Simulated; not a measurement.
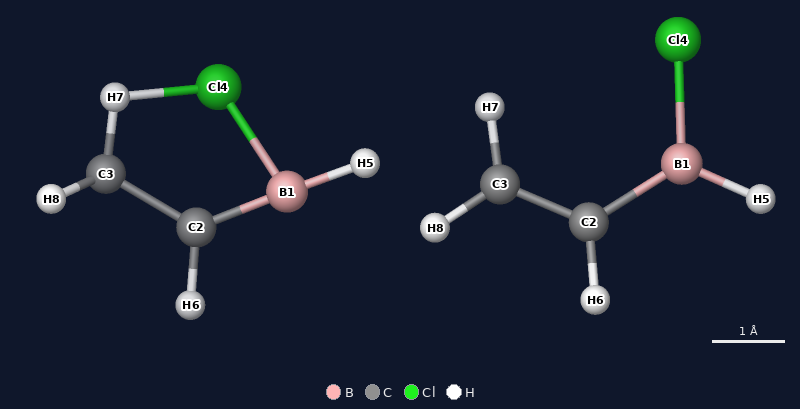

Two geometries of C2H4BCl, drawn at one scale. One is the start of a relaxation, the other its converged end. A ball-and-stick model, seen face on.

These are results of RKS PBE-D4/def2-SVP, not measurements. (force threshold 0.03 eV/Å; at most 250 steps)

### Which of the two is the end point?

The right one is the relaxed one. The largest move after the best rigid fit is that of Cl4, 1.07 Å. By element the largest moves are Cl 1.07 Å, H 0.58 Å, B 0.44 Å, C 0.30 Å. Among the contacts that change: Cl4–H7 1.520 → 2.818 Å, C3–Cl4 2.014 → 3.245 Å, C2–Cl4 2.041 → 2.890 Å, B1–C2 1.380 → 1.549 Å. Bonds break, among them: Cl4–H7 (1.52 → 2.82 Å). Among the angles between lasting bonds that change: C2–B1–H5 178.4° → 123.0°, C2–B1–Cl4 76.5° → 121.1°, Cl4–B1–H5 105.1° → 116.0°. After 10 geometry steps the energy has fallen by 904.1 kJ/mol. The largest force component goes from 13 to 0.0089 eV/Å.

Time and hardware: the run behind this (8 atoms in its input) took 15 s on 2 threads of Arm Neoverse V2. Launch command: `dft run in.yaml --threads 2 --pin off --events-out ev --progress --plain --max-ram 4352MiB`. The host was shared with other jobs. The program was a development build.
